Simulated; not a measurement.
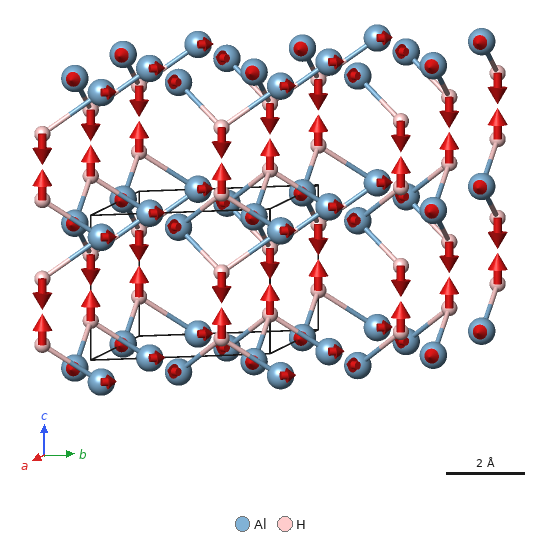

A relaxation of crystalline Al3H2 (built on the random type). The starting structure is drawn; red arrows show the displacements (the part carried along by the change of the cell is left out), 50 times their true length.

The picture is a ball-and-stick view of the cell of the calculation, repeated 2 × 2 × 2 with one cell outlined, seen slightly off an axis.

Computed with DFT PBE, scalar-relativistic, plane waves, PAW; settings changed.

The input:
```yaml
crystal:
  lattice:
    - [4.7904220618, 0.0, 0.0]
    - [-2.3952110309, 4.1486272003, 0.0]
    - [0.0, 0.0, 3.7730791897]
  atoms:
    - { symbol: Al, position: [0.6709382254, 0.6709382254, 0.0] }
    - { symbol: Al, position: [0.3290617746, 0.0, 0.0] }
    - { symbol: Al, position: [0.0, 0.3290617746, 0.0] }
    - { symbol: H, position: [0.0, 0.0, 0.272036873] }
    - { symbol: H, position: [0.0, 0.0, 0.727963127] }
basis:
  ecutwfc: 420
kpoints:
  mp_grid: { grid: [12, 12, 10] }
hamiltonian:
  xc: pbe
scf:
  occupations: { method: gaussian, width: 0.1 }
  n_extra_bands: 32
  lower_state_search: standard
output:
  forces: true
  eigenvalues: true
  stress: true
relax:
  adjacent_minimum: "off"
  f_tol: 0.01
  max_steps: 80
  cell: { stress_tol: 0.05 }
```

Run as
```bash
dft run input.yaml --threads 1 --pin off --max-ram 2560MiB --backend cpu --events-out ev --progress --plain --runs-dir out
```

What did the optimiser do to the structure, and how much energy did it gain?

Over 4 accepted moves (5 points after the start) the energy falls by 1.9 meV per atom. The largest force component goes from 0.095 to 0.0017 eV/Å. The pressure goes from −0.95 to −0.03 GPa. At 1 point the geometry stayed and the basis and grid were re-selected for the new cell (energy shift of 0.2 meV per atom at most each time). The largest moves relative to the cell, 0.016 Å, are those of H4 and H5. H5 goes along −c. Largest moves by element: H 0.016 Å, Al 0.008 Å. Cell: a = b 4.790 → 4.744 Å (−1.0 %), c 3.773 → 3.771 Å (0.0 %). Volume −2.0 %. The space group stays P-62m (No. 189).

Time and hardware: the run behind this (5 atoms in its input) took 2.2 min of wall time on one thread of Arm Neoverse V2, with a peak memory of 0.58 GiB. The host was shared with other jobs. The program was a development build.
